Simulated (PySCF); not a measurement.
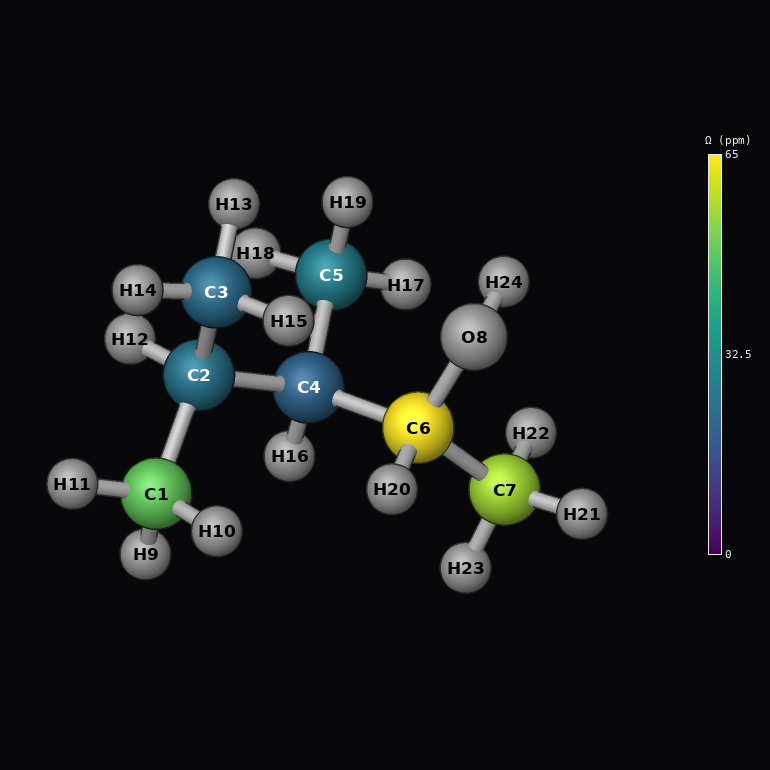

The C atoms are coloured by the span of their shielding tensor. The geometry was computed by an optimisation with GFN2-xTB. No frequency run is at hand to confirm it as a minimum. Method: GIAO PBE0/pcSseg-1 NMR shielding, non-relativistic, gas phase (PySCF 2.14.0). Principal shieldings σ11 ≤ σ22 ≤ σ33, span Ω = σ33 − σ11, skew κ = 3(σiso − σ22)/Ω.

Question: Which C atom has the most anisotropic shielding?

Answer: C6, with a span of 65 ppm.

Give the shielding tensors of the C atoms.

| atom | σ11 | σ22 | σ33 | σiso | Ω | κ |
| --- | --- | --- | --- | --- | --- | --- |
| C1 | 138.7 | 160.5 | 188.3 | 162.5 | 49.6 | 0.12 |
| C2 | 137.3 | 149.1 | 162.7 | 149.7 | 25.4 | 0.07 |
| C3 | 159.3 | 164.0 | 182.8 | 168.7 | 23.5 | 0.61 |
| C4 | 128.3 | 142.0 | 149.2 | 139.9 | 20.9 | −0.31 |
| C5 | 160.5 | 175.7 | 188.5 | 174.9 | 28.0 | −0.08 |
| C6 | 90.9 | 111.9 | 155.7 | 119.5 | 64.8 | 0.35 |
| C7 | 132.7 | 160.4 | 189.0 | 160.7 | 56.3 | 0.02 |

Shieldings and span in ppm.

Time and hardware: the PBE0/pcSseg-1 NMR shielding run behind this (24 atoms in its input) took 41 s of wall time on one thread (processor not recorded).
